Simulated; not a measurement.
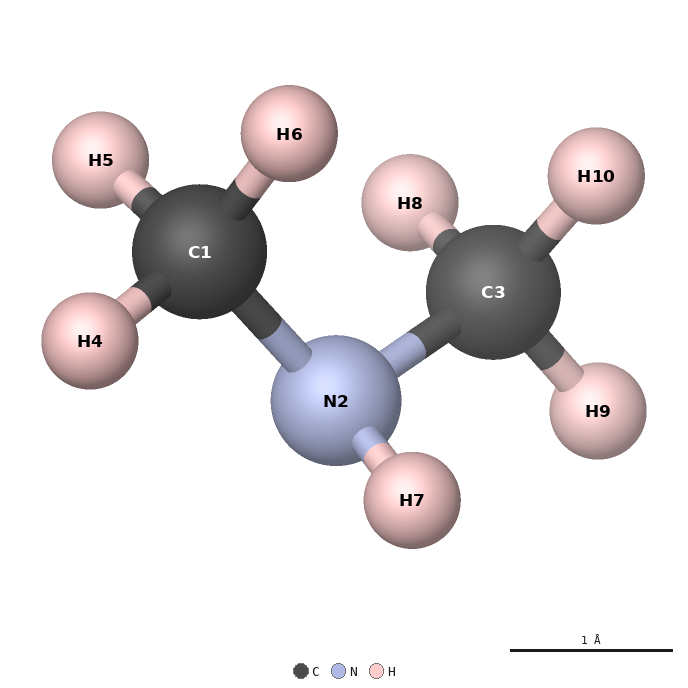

Computed geometry: PBE0-D4/def2-TZVP optimisation. No frequency run is at hand to confirm it as a minimum.

Which atoms are bonded, and how long are the bonds?

```csv
bond,length (Å)
C1–N2,1.445
C1–H4,1.092
C1–H5,1.094
C1–H6,1.104
N2–C3,1.445
N2–H7,1.011
C3–H8,1.094
C3–H9,1.092
C3–H10,1.104
```

Time and hardware: the PBE0-D4/def2-TZVP relaxation behind this (10 atoms in its input) took 9.5 s on 2 threads (processor not recorded). The program was a development build.
